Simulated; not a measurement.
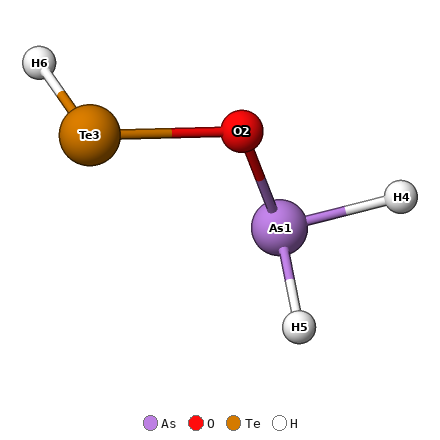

The system is AsH3OTe, SMILES [AsH2]O[TeH]; the picture shows the reference structure. Coordinates scanned: (1) dihedral As1–O2–Te3–H6; (2) dihedral H4–As1–O2–Te3. Nothing is relaxed (all other coordinates rigid). The scan uses an 8 × 8 grid. Energies: kcal/mol, counted from the relaxed molecule at the same level. Energies and slopes of some neighbouring points disagree (a jump in structure or state, or too coarse a mesh). The calculation used RKS PBE0-D4/def2-TZVP.

Its coordinates:

```tsv
atom	x (Å)	y (Å)	z (Å)
As	-0.1782	0.0117	-1.1827
O	-0.5298	-0.1002	0.5925
Te	0.9957	0.0677	1.8113
H	-1.6586	-0.0171	-1.5669
H	-0.1498	1.5421	-1.2850
H	1.5207	-1.5042	1.6308
```

Range: dihedral As1–O2–Te3–H6 from −180 to 135°; dihedral H4–As1–O2–Te3 from −180 to 135°.

### Predict the map.

The lowest grid point is at dihedral As1–O2–Te3–H6 = 90°, dihedral H4–As1–O2–Te3 = −180°, −0.11 kcal/mol from the relaxed molecule at the same level. Some other grid points that lie below all their computed neighbours, which need not make them true minima: dihedral As1–O2–Te3–H6 = −90°, dihedral H4–As1–O2–Te3 = −180° (0.21 kcal/mol higher); dihedral As1–O2–Te3–H6 = −90°, dihedral H4–As1–O2–Te3 = −45° (0.43 kcal/mol higher); dihedral As1–O2–Te3–H6 = 90°, dihedral H4–As1–O2–Te3 = −45° (0.44 kcal/mol higher). The highest grid point, dihedral As1–O2–Te3–H6 = 0°, dihedral H4–As1–O2–Te3 = 0°, lies 5.86 kcal/mol above the lowest.

```csv
"dihedral H4–As1–O2–Te3 ↓, dihedral As1–O2–Te3–H6 →",−180,−135,−90,−45,0,45,90,135
135,3.63,2.25,0.55,1.49,2.87,1.63,0.54,2.12
90,4.47,2.59,0.49,1.69,3.18,1.55,0.73,2.81
45,4.78,3.45,1.43,2.40,4.10,1.97,1.37,3.11
0,3.40,3.01,1.71,2.74,5.75,2.94,1.91,2.69
−45,1.16,1.02,0.32,0.47,2.07,0.54,0.33,0.98
−90,3.01,2.34,1.61,2.59,5.05,2.18,1.37,2.67
−135,4.18,2.46,0.85,1.59,3.70,1.90,0.93,2.98
−180,3.78,2.17,0.10,0.89,2.61,1.20,−0.11,1.90
```

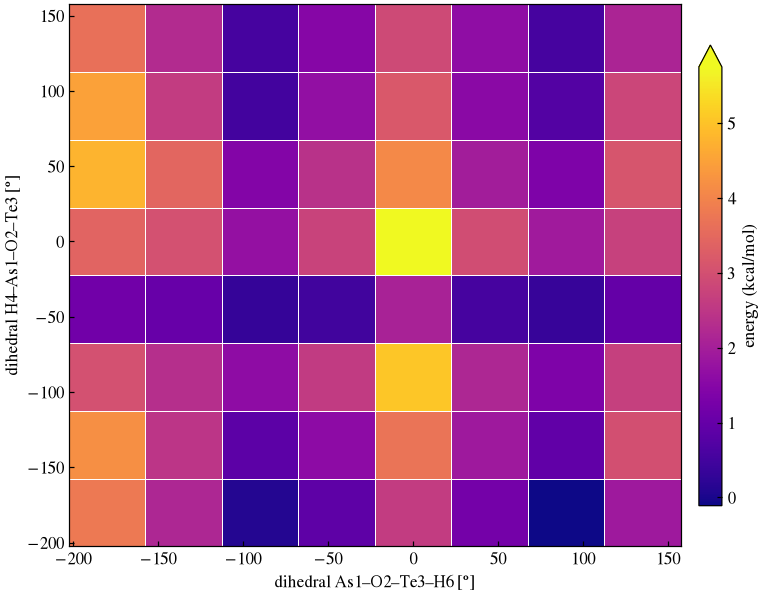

In the figure: one coloured cell a grid point, one colour for all values above the top of the scale.

Each point was launched as `dft run input.yaml --threads 1 --pin off --max-ram 2560MiB --backend cpu --events-out ev --progress --plain --runs-dir out`. The whole map (64 points run) took 9.2 min on 1 thread of Arm Neoverse V2 (shared host).
